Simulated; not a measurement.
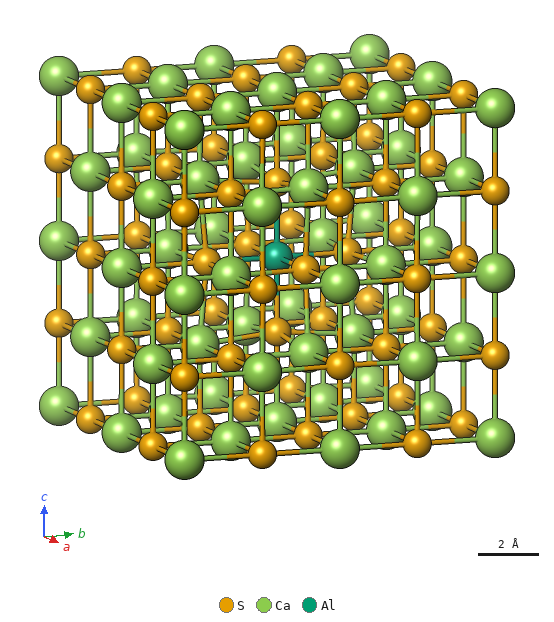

**Figure 1.** The structure (ball-and-stick view of the cell of the calculation, seen slightly off an axis). Near neighbours in the crystal (not all of them lie inside the picture): S has 6 Ca at 2.79 to 2.85 Å; S has 1 Al at 2.55 Å and 5 Ca at 2.82 to 3.08 Å; Ca has 6 S at 2.79 to 3.08 Å; Al has 6 S at 2.55 Å.

## Run report: Ca31AlS32 (charge +1), single-point calculation (part 1 of 2)

- system: Ca31AlS32 (defect cell, 64 atoms in the cell, total charge +1)
- method: DFT, HSE06, PAW, plane waves (unnamed code)

**Log**
```
Pseudopotentials: kind: paw
Functional definition: HSE06
  parameter a = 0.25
  parameter omega = 0.11/bohr
  exchange = pbe_x - a*pbe_x_sr(omega) + a*exact_x_sr(omega)
  correlation = pbe_c
Crystal: 64 atoms, lattice volume = 1430.079 Å³
Basis set: ecut = 420 eV, 28017 PW (Γ), exchange–correlation on 160×160×160 points (8 copies of the dense FFT grid, shifted against one another)
Bands: 316, of which v1, the nominal top of the filled ones, is band 252 counted from 1 (251 counted from 0)
Symmetry: 1 space group operations
k-points: 1
Non-local potential: S, projectors of the file, l = 0: 2, l = 1: 2, l = 2: 2
Non-local potential: Ca, projectors of the file, l = 0: 3, l = 1: 2, l = 2: 2
Non-local potential: Al, projectors of the file, l = 0: 2, l = 1: 2, l = 2: 1
PAW form: soft (Blöchl's): semilocal exchange-correlation on the pseudo side does not see the compensation charge
PAW frozen core: S, regenerated for the run's functional, and the local potential with it (the file was generated under x = pbe(κ = 0.804, μ = 0.2195149727645171), c = pbe(β = 0.06672455060314922))
PAW frozen core: Ca, regenerated for the run's functional, and the local potential with it (the file was generated under x = pbe(κ = 0.804, μ = 0.2195149727645171), c = pbe(β = 0.06672455060314922))
PAW frozen core: Al, regenerated for the run's functional, and the local potential with it (the file was generated under x = pbe(κ = 0.804, μ = 0.2195149727645171), c = pbe(β = 0.06672455060314922))
PAW one-centre angular grid: S, 110 points (default); XC on 64 Gauss nodes
PAW one-centre angular grid: Ca, 110 points (default); XC on 64 Gauss nodes
PAW one-centre angular grid: Al, 110 points (default); XC on 64 Gauss nodes
Initial density: superposition of atomic densities (neutral atoms scaled as one to the charged cell's electrons: chi_scale 0, normalization atom), corrected by the library's trained network
Initial wavefunctions: pseudopotential atomic-orbital guess
Functional: x = pbe(κ = 0.804, μ = 0.2195149727645171), c = pbe(β = 0.06672455060314922), warm-up for x = pbe(κ = 0.804, μ = 0.2195149727645171) + 0.25 (exact − pbe) at short range (hse, ω = 0.20786987370883472 Å⁻¹), c = pbe(β = 0.06672455060314922); HSE06 as pw.x's `hse` composes it (authors' and Libxc's form: `xc: wpbeh`)
SCF iter   1: F=—  HF=-85869.118829 eV  |F-HF|=—  |Δ(HF+E_count)|=         —  Δρ=2.32e-3  dr2=1.68e-1  ethr=1.77e-3  ⟨swp⟩=20.0  Hψ=2095  notcnv=16
preconditioner: auto → none  [insulator: Δε(μ)=2.877 eV  Ē_g=15.435 eV  σ=0.010 eV  W_gap=1.00  n_scr=256 (ndim 8)  ℏωp=20.6 eV  f_vac=0.000  D(μ)=0.00/eV (n_scr^D=0)]
SCF iter   2: F=—  HF=-85869.148997 eV  |F-HF|=—  |Δ(HF+E_count)|=   3.02e-2  Δρ=1.22e-3  dr2=1.19e-1  ethr=3.32e-5  ⟨swp⟩=16.0  Hψ=1273  notcnv=0  defer=25
iter 3 solved again at ethr=1.52e-6 eV; its pass at ethr=2.37e-5 eV (dr2=7.64e-3 eV) is discarded
SCF iter   3: F=—  HF=-85869.126156 eV  |F-HF|=—  |Δ(HF+E_count)|=   2.28e-2  Δρ=4.59e-4  dr2=8.05e-3  ethr=1.52e-6  ⟨swp⟩=8.0  Hψ=1884  notcnv=0  defer=27
SCF iter   4: F=-85869.124703 eV  HF=-85869.124575 eV  |F-HF|=1.28e-4  |Δ(HF+E_count)|=   1.58e-3  Δρ=1.77e-4  dr2=4.66e-4  ethr=1.52e-6  ⟨swp⟩=16.0  Hψ=1010  notcnv=0  defer=17
SCF 1 stopped early in 4 iterations: F = -85869.124703 eV  dr2 = 4.66e-4
  greatest PAW one-centre occupation: 0.995 electrons in one spin orbital (limit 2), on the Ca atom at site 62 (counted from 0), in its partial waves of l = 0
Initial density: handed on by an earlier stage of this run
Initial wavefunctions: those handed on with the density
Functional: x = pbe(κ = 0.804, μ = 0.2195149727645171) + 0.25 (exact − pbe) at short range (hse, ω = 0.20786987370883472 Å⁻¹), c = pbe(β = 0.06672455060314922); HSE06 as pw.x's `hse` composes it (authors' and Libxc's form: `xc: wpbeh`)
Exchange kernel: α = 0.2500, screened, ω = 0.2079 Å⁻¹, Wigner–Seitz truncation, v(0) = 957.4216 eV·Å³, q-mesh 1×1×1, nearest image of the exchange supercell L = 11.27 Å, pair-density grid 48×48×48, without the augmentation charges, whose exchange is taken in its separable form (sized by the pseudopotential files, 80×80×80 at the most)
Frozen-core exchange: fock
SCF iter   1: F=—  HF=-85918.013230 eV  |F-HF|=—  |Δ(HF+E_count)|=         —  Δρ=3.71e-3  dr2=3.20e-1  ethr=9.24e-7  ⟨swp⟩=15.0  Hψ=2025  notcnv=0
preconditioner: auto → none  [insulator: Δε(μ)=3.928 eV  Ē_g=10.324 eV  σ=0.010 eV  W_gap=1.00  n_scr=256 (ndim 8)  ℏωp=15.7 eV  f_vac=0.000  D(μ)=0.00/eV (n_scr^D=0)]
SCF iter   2: F=—  HF=-85917.880262 eV  |F-HF|=—  |Δ(HF+E_count)|=   1.33e-1  Δρ=1.59e-3  dr2=3.84e-2  ethr=9.24e-7  ⟨swp⟩=6.0  Hψ=1315  notcnv=0  defer=14
SCF iter   3: F=—  HF=-85918.062904 eV  |F-HF|=—  |Δ(HF+E_count)|=   1.83e-1  Δρ=9.62e-4  dr2=1.85e-2  ethr=9.24e-7  ⟨swp⟩=6.0  Hψ=1281  notcnv=0  defer=15
SCF iter   4: F=—  HF=-85918.055595 eV  |F-HF|=—  |Δ(HF+E_count)|=   7.31e-3  Δρ=2.59e-4  dr2=9.44e-4  ethr=9.24e-7  ⟨swp⟩=5.0  Hψ=1020  notcnv=0
SCF iter   5: F=—  HF=-85918.055547 eV  |F-HF|=—  |Δ(HF+E_count)|=   4.87e-5  Δρ=7.40e-5  dr2=8.84e-4  ethr=1.40e-7  ⟨swp⟩=4.0  Hψ=679  notcnv=0
SCF iter   6: F=—  HF=-85918.060805 eV  |F-HF|=—  |Δ(HF+E_count)|=   5.26e-3  Δρ=1.27e-4  dr2=5.05e-4  ethr=9.11e-8  ⟨swp⟩=6.0  Hψ=1122  notcnv=0  defer=5
SCF iter   7: F=-85918.060691 eV  HF=-85918.060620 eV  |F-HF|=7.08e-5  |Δ(HF+E_count)|=   1.85e-4  Δρ=3.13e-5  dr2=1.38e-5  ethr=9.11e-8  ⟨swp⟩=3.0  Hψ=703  notcnv=0
SCF 2 stopped early in 7 iterations: F = -85918.060691 eV  dr2 = 1.38e-5
  Residual-converged pass: ⟨swp⟩=4.0  Hψ=920  notcnv=0  max |occ|·‖R‖ = 5.8e-6 eV (tolerance 6.7e-6 eV)  dr2=1.43e-5  dr2_onsite=1.52e-6  max |Δocc| = 0.0e0
  greatest PAW one-centre occupation: 0.996 electrons in one spin orbital (limit 2), on the Ca atom at site 46 (counted from 0), in its partial waves of l = 0
hybrid outer 1: dexx = +2.221e-1 eV, tail = 1.37e-4 eV
SCF iter   1: F=—  HF=-85918.060233 eV  |F-HF|=—  |Δ(HF+E_count)|=         —  Δρ=2.08e-5  dr2=1.53e-5  ethr=1.35e-7  ⟨swp⟩=14.0  Hψ=1076  notcnv=0
preconditioner: auto → none  [insulator: Δε(μ)=3.875 eV  Ē_g=10.234 eV  σ=0.010 eV  W_gap=1.00  n_scr=256 (ndim 8)  ℏωp=15.7 eV  f_vac=0.000  D(μ)=0.00/eV (n_scr^D=0)]
SCF iter   2: F=—  HF=-85918.060230 eV  |F-HF|=—  |Δ(HF+E_count)|=   2.62e-6  Δρ=8.52e-6  dr2=1.59e-6  ethr=2.81e-9  ⟨swp⟩=5.0  Hψ=707  notcnv=0
SCF iter   3: F=—  HF=-85918.060235 eV  |F-HF|=—  |Δ(HF+E_count)|=   4.64e-6  Δρ=6.01e-6  dr2=8.64e-7  ethr=2.05e-10  ⟨swp⟩=9.0  Hψ=1073  notcnv=0  defer=11
SCF iter   4: F=—  HF=-85918.060235 eV  |F-HF|=—  |Δ(HF+E_count)|=   2.93e-7  Δρ=1.95e-6  dr2=1.21e-7  ethr=1.66e-10  ⟨swp⟩=7.0  Hψ=780  notcnv=0
SCF iter   5: F=—  HF=-85918.060235 eV  |F-HF|=—  |Δ(HF+E_count)|=   2.75e-8  Δρ=5.94e-7  dr2=2.26e-8  ethr=1.84e-11  ⟨swp⟩=6.0  Hψ=741  notcnv=0
SCF iter   6: F=-85918.060235 eV  HF=-85918.060235 eV  |F-HF|=3.75e-9  |Δ(HF+E_count)|=   1.56e-7  Δρ=4.19e-7  dr2=5.72e-9  ethr=2.70e-12 (applied; sched 1.71e-12)  ⟨swp⟩=9.0  Hψ=1063  notcnv=0  defer=14
SCF 3 converged in 6 iterations: F = -85918.060235 eV  dr2 = 5.72e-9
  Residual-converged pass: ⟨swp⟩=2.0  Hψ=567  notcnv=0  max |occ|·‖R‖ = 1.6e-6 eV (tolerance 2.5e-6 eV)  dr2=5.61e-9  dr2_onsite=1.03e-10  max |Δocc| = 0.0e0
```

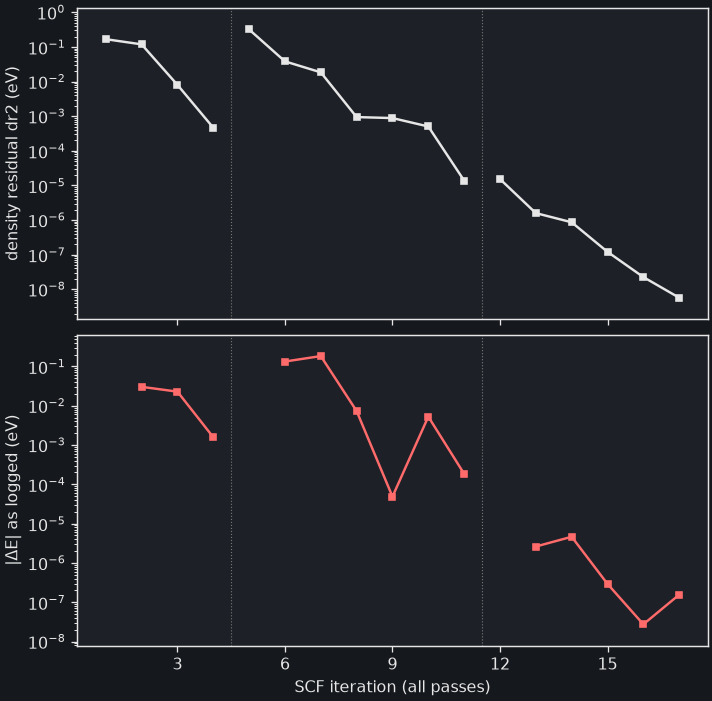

**Figure 2.** Convergence of the self-consistent field: density residual dr2 and size of the energy change against the SCF iteration. The run starts with a semilocal functional; after that each stretch between dotted lines is one SCF of the hybrid functional between two exact rebuilds of the exchange operator by the outer loop. Early passes are stopped at a loose threshold. The passes take 4, 7 and 6 iterations.

```
hybrid outer 2: dexx = +6.310e-6 eV, tail = 2.57e-8 eV, Δε = 2.54e-3 eV (about 3.70e-5 eV left of the loop's levels), ΔF = 1.18e-2 eV/Å (tail 6.52e-4)
NSCF: frozen V_eff on 1 k-points
hybrid SCF converged: 2 outer / 13 inner (+4 warm-up), last move |dexx| = 6.31e-6 eV, tail = 2.57e-8 eV
Stability not checked: this state was not tested for a lower state beside it, because the functional holds exact exchange (a hybrid, or Hartree-Fock), whose exchange loop this test does not read (fock_operator; see scf.lower_state_search)
Free energy (F): -85918.060235 eV
Harris-Foulkes:  -85918.060235 eV  (|F-HF|=3.75e-9)
Internal energy: -85918.060235 eV  (E = F + TS)
E sigma→0 (E₀):  -85918.060235 eV
Fermi energy:    7.312381 eV
--- Per-component energies (eV) ---
  E_band       = -4897.973202
  E_kinetic    = 12115.295232
  E_local      = -25355.822710  (includes V_loc(G=0)·N_el)
  E_nonlocal   = 2863.423984
  E_hartree    = 8346.076194
  E_xc         = -5969.083509
  E_vxc        = -6534.210955  (∫ρ·V_xc dr)
  E_exx        = -1260.576998  (= α·E_x^exact, valence–valence)
  E_paw        = -46557.630598  (= ΣΔE_a)
  E_vpaw       = -2157.659247  (= ΣTr[D̂ρ^β])
  E_aug_tail   = -0.000151  (compensation charges beyond the density's cutoff)
  E_ewald      = -30091.990703
  E_core_change = -7.750986  (= ΣΔE_core)
  E_smearing   = -0.000000  (= −TS)
  E_closure    = 0.000011  (closes the sum)
  E_deformation_potential = 14.747628  (in the stress; not in F)
  Σ components = -85918.060235   (vs F -85918.060235, Δ=-1.46e-11)
--- Forces (eV/Å), atoms counted from 1 ---
  atom   1  S      0.00185931    -0.00041768    -0.00010233
  atom   2  S      0.00475628    -0.00042131    -0.00031423
  atom   3  S      0.00540115     0.00029166     0.00011043
  atom   4  S      0.06059496    -0.00083595     0.00035277
  atom   5  S     -0.00158490    -0.00007584     0.00029789
  atom   6  S     -0.00512221     0.00037929    -0.00051876
  atom   7  S     -0.00497408     0.00036443     0.00054746
  atom   8  S     -0.06180381     0.00031196    -0.00009418
  atom   9  S     -0.00012128     0.00220882     0.00002389
  atom  10  S     -0.00044245     0.00473051    -0.00019815
  atom  11  S     -0.00010989    -0.00144792     0.00015839
  atom  12  S      0.00040969    -0.00506982    -0.00047990
  atom  13  S      0.00010339     0.00513015    -0.00039815
  atom  14  S     -0.00128314     0.06169324    -0.00018543
  atom  15  S     -0.00017434    -0.00526580     0.00023011
  atom  16  S      0.00075321    -0.06089549     0.00093676
  atom  17  S     -0.00030477    -0.00047699     0.00157362
  atom  18  S      0.00001596    -0.00027897    -0.00127800
  atom  19  S     -0.00012324     0.00011592     0.00470012
  atom  20  S      0.00007534    -0.00014616    -0.00513634
  atom  21  S      0.00043124    -0.00024017     0.00468191
  atom  22  S      0.00018765     0.00038564    -0.00493576
  atom  23  S      0.00080633    -0.00021840     0.06138534
  atom  24  S     -0.00040597    -0.00086767    -0.06053428
  atom  25  S     -0.00041179    -0.00009792    -0.00003374
  atom  26  S     -0.00054061    -0.00013053     0.00061552
  atom  27  S     -0.00039388     0.00040579    -0.00052993
  atom  28  S     -0.00058154     0.00012392     0.00033432
  atom  29  S      0.00029243    -0.00077535    -0.00023150
  atom  30  S      0.00022676    -0.00104416     0.00041941
  atom  31  S      0.00025997     0.00013730    -0.00083757
  atom  32  S      0.00061743     0.00031662     0.00057903
  atom  33  Ca     0.00018171     0.00009705    -0.00008566
  atom  34  Ca     0.00049874     0.00070159    -0.00000901
  atom  35  Ca     0.00018123    -0.00020443    -0.00012350
  atom  36  Ca     0.00062439    -0.00021805     0.00042458
  atom  37  Ca    -0.00031382     0.00039256    -0.00003268
  atom  38  Ca    -0.00042165     0.00142283     0.00051106
  atom  39  Ca    -0.00055900    -0.00036283    -0.00060766
  atom  40  Ca    -0.00284191    -0.00304686    -0.00049857
  atom  41  Ca     0.00299340     0.00296895     0.00075779
  atom  42  Ca    -0.00297641     0.00270885    -0.00005628
  atom  43  Ca     0.00320429    -0.00261439     0.00007538
  atom  44  Ca     0.00309989    -0.00303717    -0.00008451
  atom  45  Ca    -0.00291342     0.00326594    -0.00023235
  atom  46  Ca     0.00284377     0.00228121     0.00007677
  atom  47  Ca    -0.00237771    -0.00289177    -0.00067722
  atom  48  Ca    -0.00191122    -0.00006088    -0.00223445
```

A run of the HSE06 single point behind this (64 atoms in its input) needed 20 s (wall time) on one NVIDIA GB200 GPU, with 8 threads of Arm Neoverse V2. Launch command: `dft run in.yaml --threads 8 --pin off --max-ram 118750MiB --runs-dir r --events-out ev --progress --plain --backend cuda --devices 0, --max-vram 170GiB`. The host was shared, and the unnamed code was a development build.
